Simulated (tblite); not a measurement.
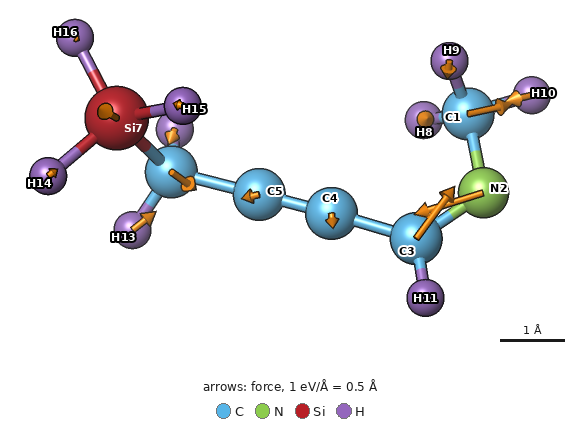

Starting geometry of C5H9NSi with the computed forces as orange arrows. The picture is a ball-and-stick view, seen at a tilt.

Level of theory: GFN2-xTB geometry optimisation, gas phase in tblite 0.8.0. 

Is this structure relaxed? If not, where do the atoms go?

It isn't relaxed: the largest force vector, on the N atom, is 2.32 eV/Å. The final displacements have little in common with the starting forces (cosine between the two patterns 0.14). After 139 geometry steps the energy has fallen by 7.96 kcal/mol. The atom that moves furthest after the best rigid fit is an H atom (1.19 Å). By element the largest moves are H 1.19 Å, C 0.21 Å, N 0.12 Å, Si 0.06 Å. Near-neighbour distances that change, for instance: C–Si 1.871 → 1.918 Å, C–H 1.134 → 1.092 Å, C–N 1.305 → 1.264 Å, H–Si 1.491 → 1.463 Å. Among the angles between lasting bonds that change: C–Si–H 112.7° → 107.0°, C–N–C 116.0° → 121.4°, N–C–C 123.4° → 128.2°. Among other motions, groups turn about C–Si by about 50°, C–N by about 40°.

Cost: the GFN2-xTB geometry optimisation behind this (16 atoms in its input) took 3.4 s on one thread of Intel Xeon at 2.5 GHz, with a peak memory of 0.18 GiB. The host was shared with other jobs, which can slow a run.
